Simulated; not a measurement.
# KNa2Rh: what a guessed cell relaxes into

The task: take a trial cell of KNa2Rh to zero force and stress.

Program: an electronic-structure code. Level of theory: DFT PBE, scalar-relativistic, plane waves, PAW. These are calculated values, not measurements.

1 further run of the same task is left out (it didn't finish).

**1. Starting point**

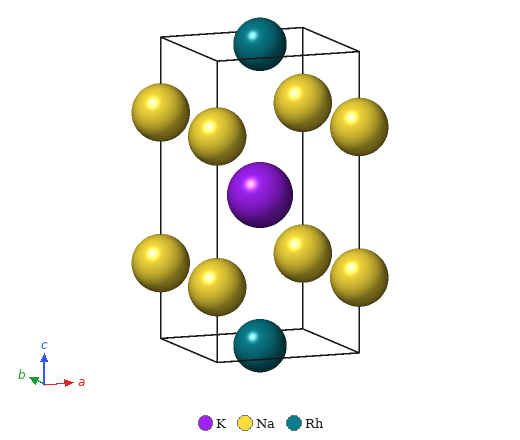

Start, viewed slightly off an axis; potassium purple, sodium yellow, rhodium blue. Atoms on the faces are drawn again on the opposite ones.

Structure file:

```
K Na Rh
1.0
     4.43694    0.00000    0.00000
     0.00000    4.43694    0.00000
     0.00000    0.00000    8.87387
K Na Rh
1 2 1
Direct
  0.50000 0.50000 0.50000
  0.00000 0.00000 0.75000
  0.00000 0.00000 0.25000
  0.50000 0.50000 0.00000
```

A structure generator made this guess: ordered mixture on the second sites of caesium chloride (P4/mmm, No. 123). The dimensions are guesses.

**2. Probe: one point on a coarse mesh**

File input.yaml:

```yaml
crystal:
  lattice:
    - [4.43693682, 0.0, 0.0]
    - [0.0, 4.43693682, 0.0]
    - [0.0, 0.0, 8.87387364]
  atoms:
    - { symbol: K, position: [0.5, 0.5, 0.5] }
    - { symbol: Na, position: [0.0, 0.0, 0.75] }
    - { symbol: Na, position: [0.0, 0.0, 0.25] }
    - { symbol: Rh, position: [0.5, 0.5, 0.0] }
basis:
  ecutwfc: 420
kpoints:
  mp_grid: { grid: [4, 4, 2] }
hamiltonian:
  xc: pbe
scf:
  occupations: { method: gaussian, width: 0.1 }
  lower_state_search: "off"
output:
  forces: true
  stress: true
  eigenvalues: true
```

Launch:

```
$ dft run input.yaml --threads 1 --pin off --max-ram 2048MiB --backend cpu --events-out ev --progress --plain --runs-dir out
```

What it wrote, shortened:

```text
Warning: RAYON_NUM_THREADS=1 ignored (pool sized by the plan → 1); use --threads N
[...]
Pseudopotentials: kind: paw
Pseudopotential: K, paw, valence charge 9, recommended cutoff 420 eV (normal), K.paw
Pseudopotential: Na, paw, valence charge 9, recommended cutoff 420 eV (normal), Na.paw
Pseudopotential: Rh, paw, valence charge 17, recommended cutoff 420 eV (normal), Rh.paw
Functional definition: PBE
[...]
Crystal: 4 atoms, lattice volume = 174.695 Å³
Basis set: ecut = 420 eV, 3429 PW (Γ), exchange–correlation on 60×60×120 points (8 copies of the dense FFT grid, shifted against one another)
Bands: 27, of which v1, the nominal top of the filled ones, is band 22 counted from 1 (21 counted from 0)
Symmetry: 16 space group operations
[...]
SCF converged after 11 iterations
Free energy (F): -10909.833456 eV
[...]
E sigma→0 (E₀):  -10909.814004 eV
Entropy (-TS):   -0.038904 eV (-9.726 meV/atom)
Fermi energy:    2.388074 eV
[...]
--- Forces (eV/Å), atoms counted from 1 ---
  atom   1  K      0.00000000     0.00000000     0.00000000
  atom   2  Na    -0.00000000     0.00000000     0.88001774
  atom   3  Na    -0.00000000     0.00000000    -0.88001774
  atom   4  Rh     0.00000000     0.00000000     0.00000000
[...]
--- Stress (GPa, compression-positive) ---
       -2.145914       0.000000       0.000000
        0.000000      -2.145914       0.000000
        0.000000       0.000000      -3.575505
  P = ⅓ Tr σ = -2.6224 GPa (-26.224 kbar)
--- Band table (eV; the first three rows and the last of 12) ---
[... band rows left out ...]
[...]
```

It took 4 s on 1 thread of Intel Xeon Platinum 8259CL at 2.50GHz (Skylake/Cascade Lake), shared host; peak memory 0.45 GiB.

Read-out: pressure -2.6 GPa, largest force 0.88 eV/Å, gap on this mesh none (metal). A guess like this is first relaxed loosely on the coarse mesh.

[end of part 1 of 4]
